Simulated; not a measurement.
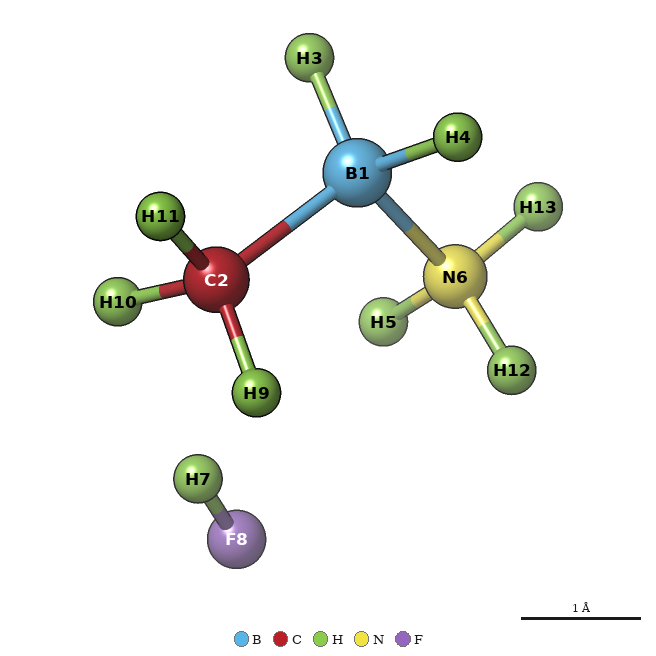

Orthographic view. Distant atoms are faded towards the background colour. Computed geometry: PBE0-D4/def2-TZVP optimisation.

List the bonded neighbours of every atom.

B1: C2, H3, H4, N6
C2: B1, H9, H10, H11
N6: B1, H5, H12, H13
F8: H7
(terminal hydrogens appear only as neighbours)

Run time: the PBE0-D4/def2-TZVP run behind this (13 atoms in its input) took 2.5 min on 4 threads of Intel Xeon at 2.5 GHz. The host was shared, so the time is rough. The program was a development build.
